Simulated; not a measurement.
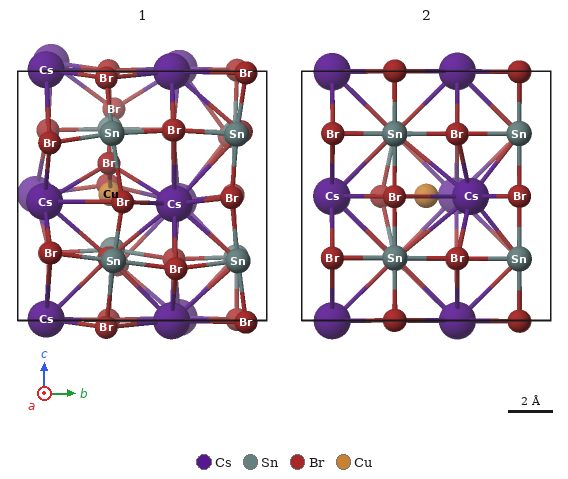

Two geometries of a defect cell of composition Cs8Sn8Br24Cu, drawn at one scale. One is the start of a relaxation, the other its converged end. Style: ball-and-stick. Shown: the cell of the calculation (origin shifted), along the a axis.

The calculation used DFT, PBEsol, PAW, plane waves. Set-up: plane-wave cutoff 420 eV; k-point mesh 1 × 1 × 1; mesh shifted by (0.25, 0.25, 0.25); collinear spin; atoms relaxed in a fixed cell; force threshold 0.03 eV/Å; at most 80 steps.

> Which one is relaxed?

Structure 1 is the relaxed one. The energy falls by 1.774 eV per cell of the calculation in 29 geometry steps. The largest force component goes from 0.76 to 0.022 eV/Å. The Cu atom moves most: 1.78 Å along [−2 −3 0]. By element the largest moves are Cu 1.78 Å, Br 1.51 Å, Cs 0.72 Å, Sn 0.51 Å. The cell stays as it was. Among the contacts that change: Br–Cs 4.224 → 5.963 Å, Br–Cs 4.091 → 5.369 Å, Br–Cs 4.000 → 5.258 Å, Br–Cu 3.540 → 2.346 Å. New bonds form: Br–Cu (3.54 → 2.35 Å). Bonds break: Br–Cs (4.00 → 5.26 Å), Br–Cs (4.09 → 5.37 Å), Br–Cs (4.22 → 5.96 Å), Br–Sn (2.87 → 3.77 Å). Among the angles between lasting bonds that change: Cs–Br–Cu 179.6° → 106.3°, Sn–Br–Sn 179.4° → 137.6°, Cs–Br–Cs 102.4° → 142.6°.

Run time: the PBEsol relaxation behind this (41 atoms in its input) took 57 s of wall time on one NVIDIA GB300 GPU, with 8 threads of Arm Neoverse V2. The command was `dft run in.yaml --threads 8 --pin off --max-ram 118750MiB --runs-dir r --events-out ev --progress --plain --backend cuda --devices 0,`. The host was shared, so the time is rough. The program was a development build.
